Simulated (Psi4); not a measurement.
# wB97X/cc-pVDZ run of C3H8S (2-propanethiol)

What is the vertical ionisation energy of C3H8S (2-propanethiol) at wB97X/cc-pVDZ? 

Program for the calculation: Psi4 1.11.

1 further run of the same task is left out (set aside as unsound or not needed).

### 1 Starting point

C3H8S: 12 atoms, total charge 0, spin state singlet. SMILES: `CC(C)S`. The shape is that of a PBE0-D4/def2-TZVP optimisation. This is one conformer, not always the lowest.

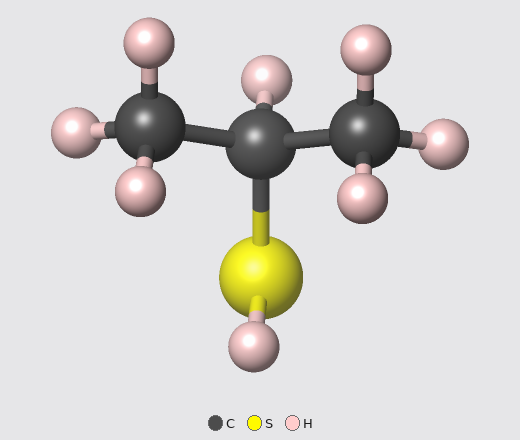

Viewed from a chosen angle; carbon dark grey, sulfur yellow, hydrogen pink.

### 2 The energy at wB97X/cc-pVDZ

Contents of job.py:

```python
import psi4

psi4.set_memory(1600000000)
psi4.set_num_threads(1)
psi4.core.set_output_file('c3h8s.out', False)

m = psi4.geometry("""
0 1
C
C 1 1.517754
C 2 1.517616 1 112.33229
S 2 1.822111 3 111.88552 1 -126.81673
H 1 1.090371 2 111.35303 3 178.71313
H 1 1.093713 5 108.00702 2 -121.5726
H 1 1.094421 5 108.6291 6 -116.59854
H 2 1.095293 3 109.01421 1 120.9269
H 3 1.094536 2 110.43654 8 62.99097
H 3 1.093692 9 107.73906 2 -120.8506
H 3 1.090393 10 108.00883 9 117.16418
H 4 1.344209 2 96.37345 8 -179.98317
symmetry c1
""")

psi4.set_options({
    'basis': 'cc-pVDZ',
    'puream': True,
    'e_convergence': 1e-09,
    'd_convergence': 1e-08,
    'scf_type': 'pk',
    'dft_radial_points': 99,
    'dft_spherical_points': 590,
})

e_tot, wfn = psi4.energy('WB97X', return_wfn=True)
psi4.oeprop(wfn, 'DIPOLE', 'QUADRUPOLE', 'WIBERG_LOWDIN_INDICES')
print('E =', round(e_tot, 9))
```

The run is started by

```
$ python job.py
```

c3h8s.out:

```text
[...]
  Running in c1 symmetry.
[...]
  Nuclear repulsion =  170.634551406289631
[...]
  Multiplicity = 1
[...]
  Nalpha       = 21
  Nbeta        = 21
[...]
    Number of basis functions: 100
[...]
   @RKS iter   1:  -517.13631289198793   -3.10843e-01   5.31286e-03 DIIS/ADIIS
[...]
   @RKS iter  11:  -517.30090825202888   -3.06954e-12   3.65087e-09 DIIS
[...]
    Orbital Energies [Eh]
    ---------------------
    Doubly Occupied:
       1A    -88.844018     2A    -10.307056     3A    -10.267386
       4A    -10.267360     5A     -8.019956     6A     -5.983306
       7A     -5.979051     8A     -5.971722     9A     -0.956207
      10A     -0.831846    11A     -0.822111    12A     -0.699621
      13A     -0.578500    14A     -0.556228    15A     -0.527994
      16A     -0.497594    17A     -0.492071    18A     -0.455663
      19A     -0.441975    20A     -0.410805    21A     -0.332124
[...]
  @RKS Final Energy:  -517.30090825202888
   => Energetics <=
    Nuclear Repulsion Energy =            170.6345514062896314
    One-Electron Energy =               -1047.5584266345763353
    Two-Electron Energy =                 392.1701674488384128
    DFT Exchange-Correlation Energy =     -32.5472004725805277
    Empirical Dispersion Energy =           0.0000000000000000
    VV10 Nonlocal Energy =                  0.0000000000000000
    Total Energy =                       -517.3009082520288757
[...]
 Multipole Moments:
 ------------------------------------------------------------------------------------
     Multipole            Electronic (a.u.)      Nuclear  (a.u.)        Total (a.u.)
 ------------------------------------------------------------------------------------
 L = 1.  Multiply by 2.5417464519 to convert [e a0] to [Debye]
 Dipole X            :          2.7725568           -3.0070420           -0.2344852
 Dipole Y            :          4.7770145           -5.2938544           -0.5168399
 Dipole Z            :          3.2022503           -3.5487621           -0.3465118
 Magnitude           :                                                    0.6649641
 L = 2.  Multiply by 1.3450342976 to convert [e a0^2] to [Debye ang]
 Quadrupole XX       :       -116.7461511           93.2157444          -23.5304067
 Quadrupole XY       :        -73.7587324           72.9008274           -0.8579050
[...]
```

Standard output:

```text
E = -517.300908252
```

Wall time 28 s (1 thread of AMD EPYC 9R45 (Zen 5), shared host); peak memory 0.99 GiB.

### 3 The doublet cation: energy and gradient at U-wB97X/cc-pVDZ

Contents of job.dat:

```
memory 1600 mb

molecule {
  1 2
  C
  C 1 1.517754
  C 2 1.517616 1 112.33229
  S 2 1.822111 3 111.88552 1 -126.81673
  H 1 1.090371 2 111.35303 3 178.71313
  H 1 1.093713 5 108.00702 2 -121.5726
  H 1 1.094421 5 108.6291 6 -116.59854
  H 2 1.095293 3 109.01421 1 120.9269
  H 3 1.094536 2 110.43654 8 62.99097
  H 3 1.093692 9 107.73906 2 -120.8506
  H 3 1.090393 10 108.00883 9 117.16418
  H 4 1.344209 2 96.37345 8 -179.98317
  symmetry c1
  no_reorient
  no_com
}

set basis cc-pVDZ
set reference uks
set puream true
set e_convergence 1e-09
set d_convergence 1e-08
set scf_type pk
set dft_radial_points 99
set dft_spherical_points 590
set maxiter 200

e, wfn = gradient('wb97x', return_wfn=True)
oeprop(wfn, 'MAYER_INDICES', 'WIBERG_LOWDIN_INDICES', 'MULLIKEN_CHARGES')
```

The run is started by

```
$ psi4 -n 1 job.dat job.out
```

job.out:

```text
[...]
  Running in c1 symmetry.
[...]
  Nuclear repulsion =  170.634551406289660
[...]
  Multiplicity = 2
[...]
  Nalpha       = 21
  Nbeta        = 20
[...]
    Number of basis functions: 100
[...]
   @UKS iter   1:  -516.80702525348363    1.84451e-02   5.16695e-03 ADIIS/DIIS
[...]
   @UKS iter  14:  -516.96471921985540   -3.86535e-12   4.85652e-09 DIIS
[...]
   @S^2 Observed:                7.544142814E-01
[...]
  @UKS Final Energy:  -516.96471921985540
   => Energetics <=
    Nuclear Repulsion Energy =            170.6345514062896598
    One-Electron Energy =               -1037.0355415742960759
    Two-Electron Energy =                 381.8313518388445686
    DFT Exchange-Correlation Energy =     -32.3950808906935279
    Empirical Dispersion Energy =           0.0000000000000000
    VV10 Nonlocal Energy =                  0.0000000000000000
    Total Energy =                       -516.9647192198553967
[...]
 Multipole Moments:
 ------------------------------------------------------------------------------------
     Multipole            Electronic (a.u.)      Nuclear  (a.u.)        Total (a.u.)
 ------------------------------------------------------------------------------------
 L = 1.  Multiply by 2.5417464519 to convert [e a0] to [Debye]
 Dipole X            :          3.4696045           -3.0070420            0.4625625
 Dipole Y            :          5.3827368           -5.2938544            0.0888824
 Dipole Z            :          3.6082445           -3.5487621            0.0594823
 Magnitude           :                                                    0.4747655
[...]
  -Total Gradient:
     Atom            X                  Y                   Z
    ------   -----------------  -----------------  -----------------
       1       -0.014090133345    -0.007460445316     0.005159694371
       2        0.019230105234    -0.000666561554    -0.000366188638
       3       -0.014002525367     0.002033488430    -0.008888476668
       4        0.010474003142     0.001681675792     0.001127639633
       5        0.002259450427    -0.005050904846     0.004492527240
       6       -0.003647280839     0.003713050099     0.003187937764
       7        0.004359759307     0.001505707964    -0.003462813099
       8        0.002534967351    -0.004558566915    -0.003064905010
       9        0.004298761834    -0.002671542824     0.002686900110
      10       -0.003661481785     0.004361965597     0.002225694103
      11        0.002253851605     0.002238857418    -0.006365043110
      12       -0.010015221547     0.004914825442     0.003294882535
[...]
```

Wall time 66 s (1 thread of AMD EPYC 9R45 (Zen 5), shared host); peak memory 1 GiB.

### 4 Outcome

At wB97X/cc-pVDZ:

```
                                          quantity          value
                       singlet C3H8S: total energy  -517.30091 Eh
                      singlet C3H8S: dipole moment         1.69 D
                        singlet C3H8S: HOMO energy       -9.04 eV
                        singlet C3H8S: LUMO energy        3.12 eV
                      singlet C3H8S: HOMO–LUMO gap       12.16 eV
                      doublet cation: total energy  -516.96472 Eh
doublet cation: HOMO energy (highest over α and β)      -17.49 eV
 doublet cation: LUMO energy (lowest over α and β)       -9.26 eV
                              doublet cation: ⟨S²⟩          0.754
          doublet cation: largest force on an atom     0.990 eV/Å
vertical ionisation energy (to the doublet cation)       9.148 eV
```

In words: The vertical ionisation energy comes to 9.15 eV (883 kJ/mol). The negative HOMO energy of the first species, 9.04 eV, lies 0.11 eV below that difference. Mulliken charges (doublet cation) run from -0.35 on C2 to +0.52 on S4.
